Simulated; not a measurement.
**The 1T-NiS2 bilayer (AA) under a gate**

Wanted: Fermi level and gate voltage of the 1T-NiS2 bilayer (AA) as it is charged.

Calculated with an electronic-structure code; plane-wave DFT, PBE-D3(BJ), built-in PAW.

## Step 1: The starting structure

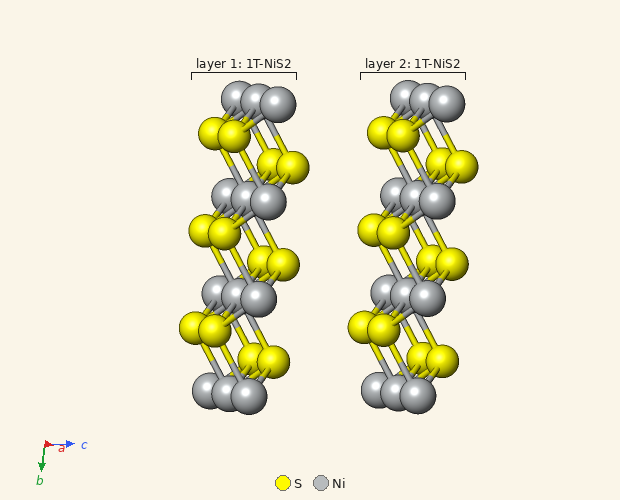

Start, viewed from the side, with the c axis across the page; sulfur yellow, nickel light grey. 2×3×1 cells are drawn. Some periodic images of atoms are drawn too.

The cell holds 6 atoms: 4 S and 2 Ni. Cell: a = 3.350 Å, b = 3.350 Å, c = 45.175 Å, α = 90.0°, β = 90.0°, γ = 120.0°. Regions: layer 1: 1T-NiS2, 3 atoms (2 S and 1 Ni); layer 2: 1T-NiS2, 3 atoms (2 S and 1 Ni). Vacuum lies along c.

## Step 2: Relaxation

The starting cell is a guess, so the in-plane lattice and the atoms are relaxed first, with the slab cut off from its images along the normal.

The input, input.yaml:

```yaml
crystal:
  lattice:
    - [3.35, 0.0, 0.0]
    - [-1.675, 2.9011851027, 0.0]
    - [0.0, 0.0, 45.1748254793]
  atoms:
    - { symbol: S, position: [0.6666666667, 0.3333333333, 0.4216950436] }
    - { symbol: Ni, position: [0.0, 0.0, 0.4442453548] }
    - { symbol: S, position: [0.3333333333, 0.6666666667, 0.4667956659] }
    - { symbol: S, position: [0.6666666667, 0.3333333333, 0.5332043341] }
    - { symbol: Ni, position: [0.0, 0.0, 0.5557546452] }
    - { symbol: S, position: [0.3333333333, 0.6666666667, 0.5783049564] }
  periodic: [true, true, false]
kpoints:
  mp_grid: { grid: [12, 12, 1] }
hamiltonian:
  xc: pbe
  dispersion: d3bj
scf:
  occupations: { method: fermi_dirac, width: 0.05 }
  convergence: { dr2_threshold: 1.0e-09 }
relax:
  f_tol: 0.004
  max_steps: 90
  cell: {}
output:
  write_potential: true
  write_density: true
  volumetric_format: npy
```

The run is started by

```
> dft run input.yaml --threads 4 --pin off --max-ram 16384MiB --backend cpu --events-out ev --progress --plain --runs-dir out
```

Numbers of over 12 decimals in the logs are rounded to 6 here.

The log of the run:

```text
Warning: relax.cell: scf.convergence.dr2_threshold = 1e-9 eV is looser than the 2.05796840724e-10 eV advised for a relaxation that steers and ends on the stress (1e-10 eV for each atom of the cell: 6, times the square of relax.cell.stress_2d_tol = 0.05 N/m over 17.1 Å (the atoms' height at the walk's start and 5 Å past either face), 2.928e-2 GPa, over a crystal's default 0.05). What an SCF threshold leaves in a stress goes as its square root, and in the free energy as the threshold itself, and one threshold admits the most on a small cell: [figures from the program's tests cut] Set scf.convergence.dr2_threshold to 2.05796840724e-10 eV or tighter. [rest of the remark cut]
Engine: dft, aarch64-unknown-linux-gnu
Pseudopotentials: kind: paw
Pseudopotential: S, paw, valence charge 6, recommended cutoff 420 eV (normal), S.paw
Pseudopotential: Ni, paw, valence charge 18, recommended cutoff 420 eV (normal), Ni.paw
Functional definition: PBE
  parameter kappa = 0.804
  parameter beta = 0.066725
  exchange = pbe_x(kappa = kappa, mu = beta*pi^2/3)
  correlation = pbe_c(beta = beta)
Crystal: 6 atoms, lattice volume = 439.053 Å³
Basis set: ecut = 420 eV, 8683 PW (Γ), exchange–correlation on 48×48×640 points (8 copies of the dense FFT grid, shifted against one another)
Bands: 36, of which v1, the nominal top of the filled ones, is band 30 counted from 1 (29 counted from 0)
Symmetry: 12 space group operations
Space group: P-3m1 (ITA 164), of the structure as read, at distance tolerance 7.6e-5 Å
k-points: 19 of 144
Non-local potential: S, projectors of the file, l = 0: 2, l = 1: 2, l = 2: 2
Non-local potential: Ni, projectors of the file, l = 0: 3, l = 1: 2, l = 2: 3, l = 3: 1
PAW form: soft (Blöchl's): semilocal exchange-correlation on the pseudo side does not see the compensation charge
PAW one-centre angular grid: S, 110 points (default); XC on 64 Gauss nodes
PAW one-centre angular grid: Ni, 590 points (default); XC on 64 Gauss nodes
Initial density: superposition of atomic densities (neutral atoms: chi_scale 0, normalization atom), corrected by the library's trained network
Initial wavefunctions: pseudopotential atomic-orbital guess
Functional: x = pbe(κ = 0.804, μ = 0.219515), c = pbe(β = 0.066725)
SCF iter   1: F=—  HF=-15290.275867 eV  |F-HF|=—  |Δ(HF+E_count)|=         —  Δρ=3.04e-3  dr2=2.98e-2  ethr=1.77e-3  ⟨swp⟩=18.8  Hψ=5588  notcnv=0
preconditioner: auto → LDOS  [insulator: Δε(μ)=0.274 eV  Ē_g=8.084 eV  σ=0.050 eV  W_gap=0.60  n_scr=28 (ndim 8)  ℏωp=11.8 eV  f_vac=0.763  D(μ)=1.29/eV (n_scr^D=10)  ε∞_Penn≈3.1  β→1.0]
SCF iter   2: F=—  HF=-15290.286282 eV  |F-HF|=—  |Δ(HF+E_count)|=   1.04e-2  Δρ=5.96e-3  dr2=1.21e-1  ethr=4.97e-5  ⟨swp⟩=4.3  Hψ=1992  notcnv=0
SCF iter   3: F=—  HF=-15290.278694 eV  |F-HF|=—  |Δ(HF+E_count)|=   7.59e-3  Δρ=2.63e-3  dr2=2.13e-2  ethr=4.97e-5  ⟨swp⟩=2.9  Hψ=1381  notcnv=0
SCF iter   4: F=—  HF=-15290.276652 eV  |F-HF|=—  |Δ(HF+E_count)|=   2.04e-3  Δρ=3.57e-4  dr2=5.77e-4  ethr=3.56e-5  ⟨swp⟩=2.6  Hψ=1056  notcnv=0
SCF iter   5: F=—  HF=-15290.276644 eV  |F-HF|=—  |Δ(HF+E_count)|=   8.11e-6  Δρ=5.28e-5  dr2=3.38e-5  ethr=9.61e-7  ⟨swp⟩=3.1  Hψ=1522  notcnv=0
SCF iter   6: F=—  HF=-15290.276578 eV  |F-HF|=—  |Δ(HF+E_count)|=   6.64e-5  Δρ=1.03e-5  dr2=4.52e-7  ethr=5.64e-8  ⟨swp⟩=3.1  Hψ=1341  notcnv=0
SCF iter   7: F=—  HF=-15290.276516 eV  |F-HF|=—  |Δ(HF+E_count)|=   6.17e-5  Δρ=4.78e-6  dr2=1.24e-7  ethr=7.53e-10  ⟨swp⟩=3.1  Hψ=1625  notcnv=0
SCF iter   8: F=—  HF=-15290.276516 eV  |F-HF|=—  |Δ(HF+E_count)|=   2.04e-7  Δρ=1.29e-6  dr2=8.35e-9  ethr=2.07e-10  ⟨swp⟩=2.9  Hψ=1391  notcnv=0
SCF iter   9: F=-15290.276516 eV  HF=-15290.276516 eV  |F-HF|=5.36e-9  |Δ(HF+E_count)|=   1.50e-8  Δρ=3.53e-7  dr2=4.93e-10  ethr=1.67e-12  ⟨swp⟩=12.3  Hψ=6009  notcnv=0
SCF 1 converged in 9 iterations: F = -15290.276516 eV  dr2 = 4.93e-10
  greatest PAW one-centre occupation: 1.000 electrons in one spin orbital (limit 2), on the Ni atom at site 4 (counted from 0), in its partial waves of l = 1
relax step   1: F+E_penalty+E_count = -15290.27651649 eV  Δ(F+E_penalty+E_count) = +0.000e0 eV  max|allowed force component| = 1.939e0 eV/Å  Δτ_max = 0.0000 Å  P = +8.992 N/m  Ω = 439.053 Å³  fix = [c, alpha, beta]  reactions: c +0.000 N/m  (9 SCF iters, accepted)
Crystal: 6 atoms, lattice volume = 430.102 Å³
Basis set: ecut = 420 eV, 8515 PW (Γ), exchange–correlation on 48×48×640 points (8 copies of the dense FFT grid, shifted against one another)
Initial density: handed on by an earlier stage of this run
Initial wavefunctions: those handed on with the density
iter 1 solved again at ethr=1.38e-4 eV; its pass at ethr=3.10e-3 eV (dr2=8.29e-2 eV) is discarded
SCF iter   1: F=—  HF=-15290.772345 eV  |F-HF|=—  |Δ(HF+E_count)|=         —  Δρ=1.07e-2  dr2=8.46e-2  ethr=1.38e-4  ⟨swp⟩=2.4  Hψ=4894  notcnv=0
preconditioner: auto → LDOS  [metal: Δε(μ)=0.016 eV  Ē_g=7.833 eV  σ=0.050 eV  W_gap=0.08  n_scr=28 (ndim 8)  ℏωp=11.9 eV  f_vac=0.761  D(μ)=2.19/eV (n_scr^D=12)  β→1.0]
SCF iter   2: F=—  HF=-15290.809084 eV  |F-HF|=—  |Δ(HF+E_count)|=   3.67e-2  Δρ=2.26e-3  dr2=2.71e-2  ethr=1.38e-4  ⟨swp⟩=2.9  Hψ=1245  notcnv=0
SCF iter   3: F=—  HF=-15290.805553 eV  |F-HF|=—  |Δ(HF+E_count)|=   3.53e-3  Δρ=1.35e-3  dr2=1.01e-2  ethr=4.51e-5  ⟨swp⟩=3.2  Hψ=1640  notcnv=0
SCF iter   4: F=—  HF=-15290.804617 eV  |F-HF|=—  |Δ(HF+E_count)|=   9.36e-4  Δρ=2.81e-4  dr2=7.85e-4  ethr=1.68e-5  ⟨swp⟩=2.8  Hψ=1127  notcnv=0
SCF iter   5: F=—  HF=-15290.804470 eV  |F-HF|=—  |Δ(HF+E_count)|=   1.47e-4  Δρ=9.86e-5  dr2=4.49e-5  ethr=1.31e-6  ⟨swp⟩=2.0  Hψ=1116  notcnv=0
SCF iter   6: F=—  HF=-15290.804362 eV  |F-HF|=—  |Δ(HF+E_count)|=   1.08e-4  Δρ=2.09e-5  dr2=3.61e-6  ethr=7.48e-8  ⟨swp⟩=3.1  Hψ=1625  notcnv=0
SCF iter   7: F=—  HF=-15290.804300 eV  |F-HF|=—  |Δ(HF+E_count)|=   6.15e-5  Δρ=1.06e-5  dr2=4.42e-7  ethr=6.01e-9  ⟨swp⟩=2.4  Hψ=1199  notcnv=0
SCF iter   8: F=—  HF=-15290.804301 eV  |F-HF|=—  |Δ(HF+E_count)|=   4.21e-7  Δρ=2.45e-6  dr2=2.81e-8  ethr=7.37e-10  ⟨swp⟩=2.6  Hψ=1346  notcnv=0
SCF iter   9: F=—  HF=-15290.804301 eV  |F-HF|=—  |Δ(HF+E_count)|=   7.72e-8  Δρ=5.65e-7  dr2=1.12e-9  ethr=4.69e-11  ⟨swp⟩=3.3  Hψ=1555  notcnv=0
SCF iter  10: F=-15290.804301 eV  HF=-15290.804301 eV  |F-HF|=6.00e-11  |Δ(HF+E_count)|=   3.92e-9  Δρ=2.33e-7  dr2=2.88e-10  ethr=1.67e-12  ⟨swp⟩=11.5  Hψ=5611  notcnv=0
SCF 2 converged in 10 iterations: F = -15290.804301 eV  dr2 = 2.88e-10
[...]
SCF iter   7: F=—  HF=-15290.909332 eV  |F-HF|=—  |Δ(HF+E_count)|=   9.24e-5  Δρ=1.73e-5  dr2=2.20e-6  ethr=9.16e-8  ⟨swp⟩=2.5  Hψ=1182  notcnv=0
SCF iter   8: F=—  HF=-15290.909281 eV  |F-HF|=—  |Δ(HF+E_count)|=   5.11e-5  Δρ=4.05e-6  dr2=8.39e-8  ethr=3.66e-9  ⟨swp⟩=3.3  Hψ=1527  notcnv=0
SCF iter   9: F=—  HF=-15290.909281 eV  |F-HF|=—  |Δ(HF+E_count)|=   7.54e-8  Δρ=2.32e-6  dr2=1.70e-8  ethr=1.40e-10  ⟨swp⟩=3.2  Hψ=1535  notcnv=0
SCF iter  10: F=—  HF=-15290.909281 eV  |F-HF|=—  |Δ(HF+E_count)|=   1.49e-8  Δρ=5.35e-7  dr2=1.31e-9  ethr=2.84e-11  ⟨swp⟩=2.6  Hψ=1229  notcnv=0
SCF iter  11: F=-15290.909281 eV  HF=-15290.909281 eV  |F-HF|=5.04e-9  |Δ(HF+E_count)|=   2.36e-8  Δρ=3.00e-7  dr2=2.86e-10  ethr=1.67e-12  ⟨swp⟩=10.8  Hψ=5381  notcnv=0
SCF 3 converged in 11 iterations: F = -15290.909281 eV  dr2 = 2.86e-10
relax step   3: F+E_penalty+E_count = -15290.90928083 eV  Δ(F+E_penalty+E_count) = -1.050e-1 eV  max|allowed force component| = 9.967e-2 eV/Å  Δτ_max = 0.1957 Å  P = +1.223 N/m  Ω = 431.073 Å³  energy of the carried Pulay correction = +2.983e-4 eV  fix = [c, alpha, beta]  reactions: c +0.000 N/m  (11 SCF iters, accepted)
[...]
relax step   4: F+E_penalty+E_count = -15290.91450088 eV  Δ(F+E_penalty+E_count) = -5.220e-3 eV  max|allowed force component| = 7.309e-2 eV/Å  Δτ_max = 0.0604 Å  P = +0.199 N/m  Ω = 435.539 Å³  energy of the carried Pulay correction = +1.307e-4 eV  fix = [c, alpha, beta]  reactions: c +0.000 N/m  (10 SCF iters, accepted)
[...]
relax step   5: F+E_penalty+E_count = -15290.91604955 eV  Δ(F+E_penalty+E_count) = -1.549e-3 eV  max|allowed force component| = 1.020e-2 eV/Å  Δτ_max = 0.0203 Å  P = +0.025 N/m  Ω = 436.499 Å³  energy of the carried Pulay correction = +9.490e-5 eV  fix = [c, alpha, beta]  reactions: c +0.000 N/m  (8 SCF iters, accepted)
[...]
relax step   6: F+E_penalty+E_count = -15290.91606922 eV  Δ(F+E_penalty+E_count) = -1.967e-5 eV  max|allowed force component| = 7.093e-4 eV/Å  Δτ_max = 0.0028 Å  P = -0.002 N/m  Ω = 436.624 Å³  energy of the carried Pulay correction = +9.024e-5 eV  fix = [c, alpha, beta]  reactions: c -0.000 N/m  (6 SCF iters, accepted)
Initial wavefunctions: pseudopotential atomic-orbital guess (no wavefunctions were taken with the density)
iter 1 solved again at ethr=3.79e-7 eV; its pass at ethr=3.10e-3 eV (dr2=2.27e-4 eV) is discarded
SCF iter   1: F=—  HF=-15290.916152 eV  |F-HF|=—  |Δ(HF+E_count)|=         —  Δρ=2.38e-6  dr2=7.58e-9  ethr=3.79e-7  ⟨swp⟩=5.3  Hψ=8136  notcnv=0
eigensolver tolerance schedule: the retry pair's looser diagonalisation over-reported the residual by 30009.63 of it (diagonalisation noise at an unbounded share of the residual, at the tolerance the schedule requests for it); recorded, not acted on — ethr = c·dr2/N_el stays at c = 1.0e-1
preconditioner: auto → LDOS  [metal: Δε(μ)=0.011 eV  Ē_g=7.754 eV  σ=0.050 eV  W_gap=0.06  n_scr=28 (ndim 8)  ℏωp=11.8 eV  f_vac=0.769  D(μ)=2.29/eV (n_scr^D=14)  β→1.0]
SCF iter   2: F=—  HF=-15290.915995 eV  |F-HF|=—  |Δ(HF+E_count)|=   1.58e-4  Δρ=1.05e-5  dr2=3.03e-7  ethr=1.26e-11  ⟨swp⟩=6.2  Hψ=3085  notcnv=0
SCF iter   3: F=—  HF=-15290.915994 eV  |F-HF|=—  |Δ(HF+E_count)|=   1.65e-7  Δρ=3.82e-6  dr2=4.50e-8  ethr=1.26e-11  ⟨swp⟩=2.4  Hψ=1325  notcnv=0
SCF iter   4: F=—  HF=-15290.915994 eV  |F-HF|=—  |Δ(HF+E_count)|=   1.28e-7  Δρ=1.04e-6  dr2=5.71e-9  ethr=1.26e-11  ⟨swp⟩=3.3  Hψ=1440  notcnv=0
SCF iter   5: F=-15290.915995 eV  HF=-15290.915994 eV  |F-HF|=1.27e-8  |Δ(HF+E_count)|=   3.31e-9  Δρ=1.12e-7  dr2=2.11e-10  ethr=1.67e-12  ⟨swp⟩=14.5  Hψ=6357  notcnv=0
SCF 7 converged in 5 iterations: F = -15290.915995 eV  dr2 = 2.11e-10
relax step   7: F+E_penalty+E_count = -15290.91599450 eV  Δ(F+E_penalty+E_count) = +7.472e-5 eV  max|allowed force component| = 7.080e-4 eV/Å  Δτ_max = 0.0000 Å  P = -0.007 N/m  Ω = 436.624 Å³  fix = [c, alpha, beta]  reactions: c -0.000 N/m  stress off target by 6.91e-3 N/m on what of the cell is left free  SCF on the basis re-selected at this cell (its energy is not comparable with the rows above)  (5 SCF iters)
basis re-selected at this cell: Δ(F+E_penalty+E_count) = +7.472e-5 eV, ΔP = -0.005 N/m vs the last step (what re-selecting the basis moved, of the pressure what is left beyond the Pulay correction that the steps carried, after the strain that the cell walked since its last selection, with what the two solves' SCF thresholds leave and, on support functions, any second-order correction that the steps lacked; it is no m [...]
WARN: The output density's exchange-correlation potential varies sharply where the density is thin. Do not read a vacuum level from v_tot or v_xc, or from such a field of the output density. On a cell that repeats whose density bears no net charge and no dipole along the vacuum's axis use v_es (v_loc + v_h of the components); under efield.dipole_correction with no amplitude use v_es + v_field, which holds any externa [...]
SCF converged after 5 iterations
Free energy (F): -15290.915995 eV
Harris-Foulkes:  -15290.915994 eV  (|F-HF|=1.27e-8)
Internal energy: -15290.897780 eV  (E = F + TS)
E sigma→0 (E₀):  -15290.906887 eV
Entropy (-TS):   -0.018215 eV (-3.036 meV/atom)
Fermi energy:    -5.471180 eV
--- Per-component energies (eV) ---
  E_band       = -1751.537323
  E_kinetic    = 989.691527
  E_local      = -297703.662626  (includes V_loc(G=0)·N_el)
  E_nonlocal   = 1377.064847
  E_hartree    = 147605.063782
  E_xc         = -558.341395
  E_vxc        = -569.070444  (∫ρ·V_xc dr)
  E_paw        = -5652.610563  (= ΣΔE_a)
  E_vpaw       = -1055.692938  (= ΣTr[D̂ρ^β])
  E_aug_tail   = 0.001000  (compensation charges beyond the density's cutoff)
  E_ewald      = 138653.791403
  E_disp       = -1.895754  (pairwise vdW)
  E_smearing   = -0.018215  (= −TS)
  E_closure    = -0.000000  (closes the sum)
  Σ components = -15290.915995   (vs F -15290.915995, Δ=0.00e0)
--- Forces (eV/Å), atoms counted from 1 ---
  atom   1  S      0.00000000     0.00000000    -0.00030829
  atom   2  Ni    -0.00000000     0.00000000     0.00070805
  atom   3  S     -0.00000000    -0.00000000    -0.00062351
  atom   4  S      0.00000000     0.00000000     0.00062351
  atom   5  Ni     0.00000000    -0.00000000    -0.00070805
  atom   6  S      0.00000000    -0.00000000     0.00030829
  max |Σ_I F_I| component: 5.42e-20 eV/Å
--- 2D stress c σ (N/m, compression-positive) ---
       -0.006906      -0.000000       0.000000
        0.000000      -0.006906       0.000000
        0.000000       0.000000      -0.000000
  P = ½ c Tr σ = -0.0069 N/m
--- Band table (eV; the first three rows and the last of 19) ---
  k-point 0: bands = [... 26 lower, -6.2219, -5.8784, -5.8784, -4.9309, -4.2544, -4.2544, -3.8651, -3.8651, ... 2 higher]
  k-point 1: bands = [... 26 lower, -6.3046, -6.1674, -5.9369, -4.9438, -4.4620, -4.3315, -4.1933, -3.8944, ... 2 higher]
  k-point 2: bands = [... 26 lower, -6.5513, -6.3907, -6.1562, -5.7280, -4.9091, -4.4704, -4.3185, -3.9367, ... 2 higher]
  k-point 18: bands = [... 26 lower, -7.4278, -7.4278, -7.1596, -7.1596, -5.4232, -5.4232, -4.2264, -4.2264, ... 2 higher]
  the weakly bound empty levels are not read free of the cell's end (no_gap_told)
--- Relaxed structure (6 steps of the walk, 6 accepted, 1 SCFs on fresh bases) ---
  F+E_penalty+E_count = -15290.91599450 eV   max|allowed force component| = 7.080e-4 eV/Å   (the final SCF, on the basis selected at the relaxed cell)
  cell:  # Å, volume = 436.6238 Å³
    - [3.340721, 0, 0]
    - [-1.670360, 2.893149, 0]
    - [0, 0, 45.1748254793]
  atoms:
    - { symbol: S, position: [0.666667, 0.333333, 0.424324] }
    - { symbol: Ni, position: [0, 0, 0.450554] }
    - { symbol: S, position: [0.333333, 0.666667, 0.475899] }
    - { symbol: S, position: [0.666667, 0.333333, 0.524101] }
    - { symbol: Ni, position: [0, 0, 0.549446] }
    - { symbol: S, position: [0.333333, 0.666667, 0.575676] }
```

Run time: 34 s. Hardware: 4 threads of Arm Neoverse V2, shared host; peak memory 0.97 GiB.

This run has no spin polarisation, although Ni can carry a moment.

The steps of the relaxation:

```csv
step,energy less that of the first step (eV),largest force component (eV/Å),volume (Å³)
1,0.0000,1.9392,439.05
2,-0.5278,0.6221,430.10
3,-0.6328,0.0997,431.07
4,-0.6380,0.0731,435.54
5,-0.6395,0.0102,436.50
6,-0.6396,0.0007,436.62
7*,-0.6395,0.0007,436.62
```

Relaxation steps marked * repeat the geometry before them on a plane-wave basis chosen anew for their cell, so energy and pressure can jump there.

The run keeps the 12 symmetry operations that it works with, so distortions that break them were not tested.

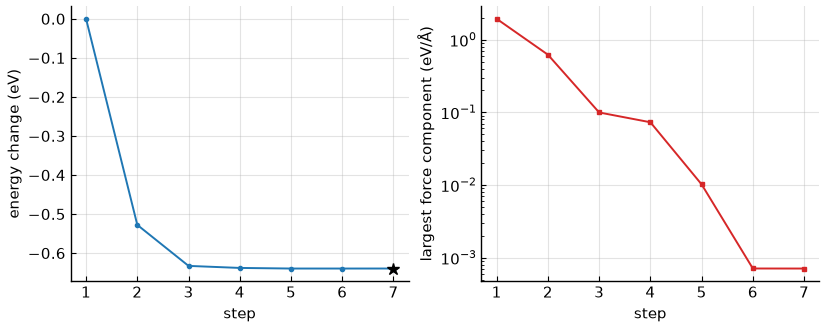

Energy and largest force along the relaxation. Stars mark steps on a basis chosen anew.

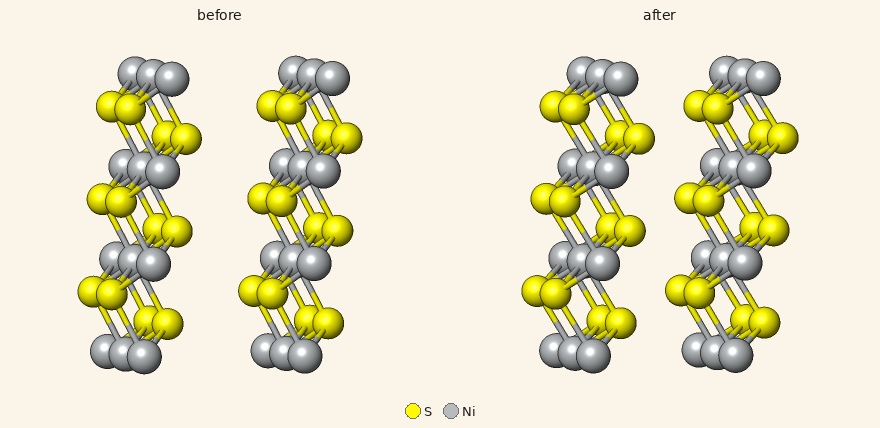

The structure before and after the relaxation, drawn at the same scale.

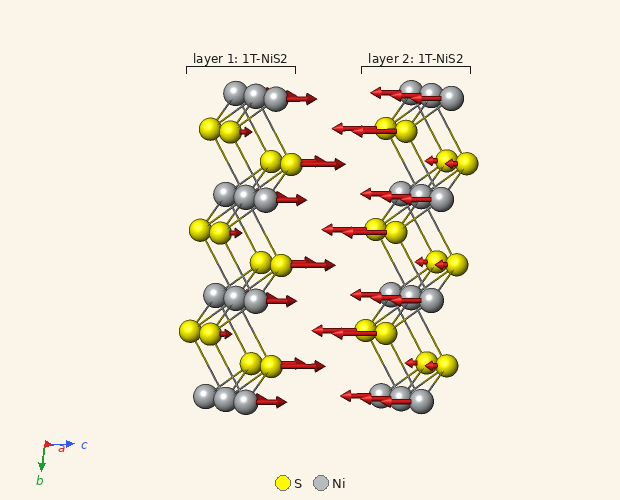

Displacements in the relaxation, exaggerated, measured against the changing cell; the longest in the cell stands for 0.41 Å. 2×3×1 cells are drawn. Some periodic images of atoms are drawn too.

```
cell as run  before  after  change
      a (Å)   3.350  3.341  -0.3 %
      b (Å)   3.350  3.341  -0.3 %
```

The atoms that moved most (Å, along periodic axes as changes of fractional coordinates times the final cell, across vacuum about the mean position):

```csv
atom,dx,dy,dz,length
S3,0.000,0.000,0.411,0.411
S4,0.000,0.000,-0.411,0.411
Ni5,0.000,0.000,-0.285,0.285
Ni2,0.000,0.000,0.285,0.285
S1,0.000,0.000,0.119,0.119
S6,0.000,0.000,-0.119,0.119
```

Final coordinates:

```xyz
6
Lattice="3.3407 0.0000 0.0000 -1.6704 2.8931 0.0000 0.0000 0.0000 45.1748" Properties=species:S:1:pos:R:3
S     1.6704    0.9644   19.1688
Ni    0.0000    0.0000   20.3537
S     0.0000    1.9288   21.4987
S     1.6704    0.9644   23.6762
Ni    0.0000    0.0000   24.8211
S     0.0000    1.9288   26.0060
```

This step gave:

- energy at zero smearing: -15290.9069 eV

The lattice constant a goes from 3.350 to 3.341 Å.

[end of part 1 of 3]

[Logs are printed without paths, hosts, clocks, repeated set-up lines and the standing remarks that a program may print on its own settings, such as how far it seeks lower states.]

[Hosts, paths, dates, database ids (printed as entryN), source tags and the programs' standing remarks are cut or masked in the printed files.]

[Maps of the electrostatic potential energy from the program leave out the sawtooth potential of an applied field or a dipole correction, so their vacuum need not be flat; planar profiles and work functions include it.]
